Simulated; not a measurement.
BN₂H₇S: several calculations on one system

## 1. Relaxation

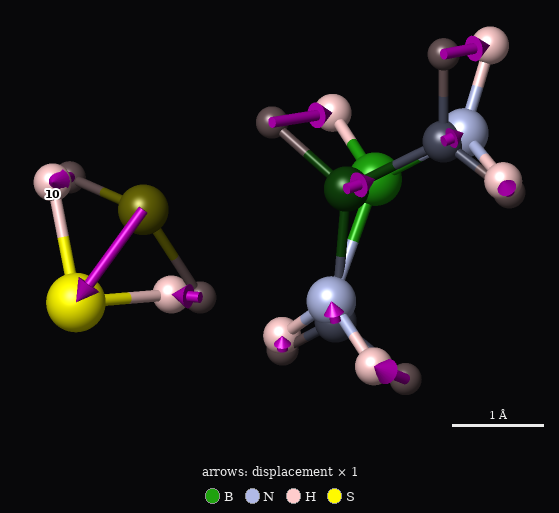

This is a relaxation of BN2H7S. The starting structure is drawn faded, the final one solid; purple arrows show the displacements, at their true length. The two geometries are superimposed by the best rigid fit.

The picture is a ball-and-stick view, seen at a tilt.

The run was meant to prepare an end point of a later path (reaction) calculation, from a guessed geometry; whether the relaxed structure still is that end point isn't judged here.

Computed with RKS B3LYP/6-31G*. Set-up: no spin polarisation; force threshold 0.03 eV/Å; at most 50 steps.

Q: Which element moves most?

A: Sulfur: up to 1.26 Å, against 0.92 Å for hydrogen.

Q: What did the optimiser do to the structure, and how much energy did it gain?

A: The S atom moves most after the best rigid fit: 1.26 Å. By element the largest moves are S 1.26 Å, H 0.92 Å, B 0.43 Å, N 0.27 Å. Some distances before and after: B–N 1.493 → 1.429 Å, H–S 1.380 → 1.360 Å, B–H 1.193 → 1.198 Å. The energy falls by 0.293 eV in 22 accepted moves (25 points after the start). The largest force component goes from 1.7 to 0.0014 eV/Å. The line search rejected the trial steps at points 6, 18, 20 of the run, counted from 0. The forces were under the threshold at step 13 (counted from 0), but the run went on from there.

Limits of the set-up: the start holds two separate molecules, 2.3 Å apart at their closest, whose relative position is a soft coordinate and is computed without a dispersion correction.

## 2. Relaxation

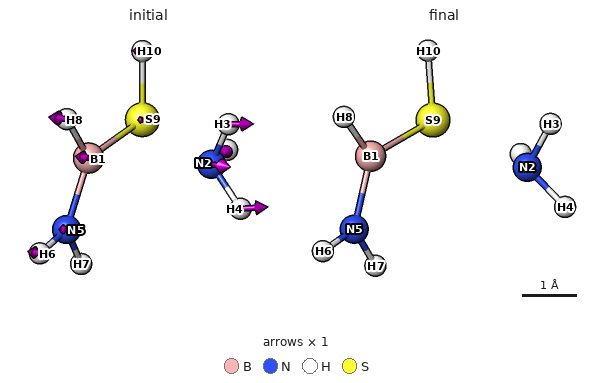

The structure of BN$_{2}$H$_{7}$S before (left) and after (right) a relaxation, at one scale. The purple arrows give the displacements, at their true length.

A ball-and-stick model, seen from a free direction.

The run was meant to prepare an end point of a later path (reaction) calculation, from a guessed geometry; whether the relaxed structure still is that end point isn't judged here.

Computed with RKS B3LYP/6-31G* in the program. Settings: no spin polarisation; force threshold 0.03 eV/Å; at most 50 steps.

What changed between the two?

An H atom moves most after the best rigid fit: 0.54 Å. Largest moves by element: H 0.54 Å, N 0.50 Å, B 0.33 Å, S 0.11 Å. Among the contacts that change: B–S 1.879 → 1.844 Å, H–N 1.037 → 1.020 Å. Over 10 accepted moves (11 points after the start) the energy falls by 0.094 eV. The largest force component goes from 0.73 to 0.006 eV/Å. The line search rejected the trial step at point 10 of the run, counted from 0.

Limits of the set-up: the start holds two separate molecules, 2.6 Å apart at their closest, whose relative position is a soft coordinate and is computed without a dispersion correction.

## 3. Path

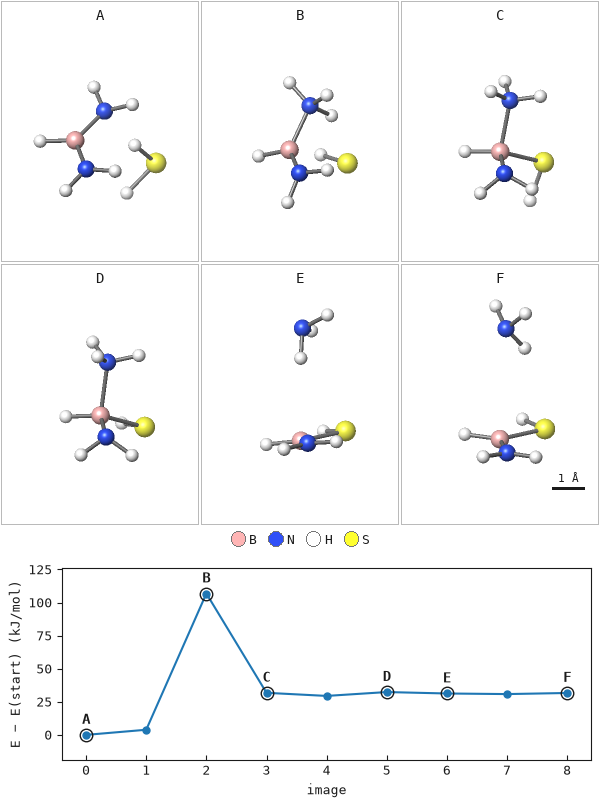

A nudged-elastic-band calculation for BN$_{2}$H$_{7}$S, made up at the start of BN₂H₅ and H₂S. Images are numbered from 0 (start) to 8 (end). Frames A to F are images 0, 2, 3, 5, 6, 8. The picture is a ball-and-stick view, seen from a free direction.

Level of theory: RKS B3LYP/6-31G* in the program. Settings: 7 movable images; climbing image; force threshold 0.05 eV/Å; iteration limit 60; starting path through a guess of the saddle point.

### Describe the mechanism and the energy profile.

The path has more than one stage, and so few images may leave a stage unresolved. Breaking: B–N (1.43 → 3.58 Å), H–S (1.36 → 2.93 Å). Forming: B–S (4.27 → 1.84 Å), H–N (2.26 → 1.02 Å). The highest point, image 2, lies 106.8 kJ/mol above the start and 75.2 kJ/mol above the end; the end is at +31.7 kJ/mol relative to the start. The band converged in 51 iterations. The largest component of the band force went from 36 to 0.035 eV/Å. The climbing image converged on the top of the path. Its vibrational analysis gives one imaginary mode (426i cm⁻¹), as a transition state must have.

Limits of the set-up: the start holds two separate molecules, 2.3 Å apart at their closest, whose relative position is a soft coordinate and is computed without a dispersion correction.

Wall times: B3LYP/6-31G* relaxation (2 runs, 11 atoms), 43 to 89 s each; B3LYP/6-31G* vibrational analysis, 2.6 min; B3LYP/6-31G* path search (11 atoms), 20 min. They ran on one thread of Arm Neoverse V1. Launch command: `dft run input.yaml --threads 1 --pin off --max-ram 2048MiB --backend cpu --events-out ev --progress --plain --runs-dir out`. The times give a sense of scale, and aren't a controlled comparison. The hosts were shared, so the times are rough. The program was a development build.
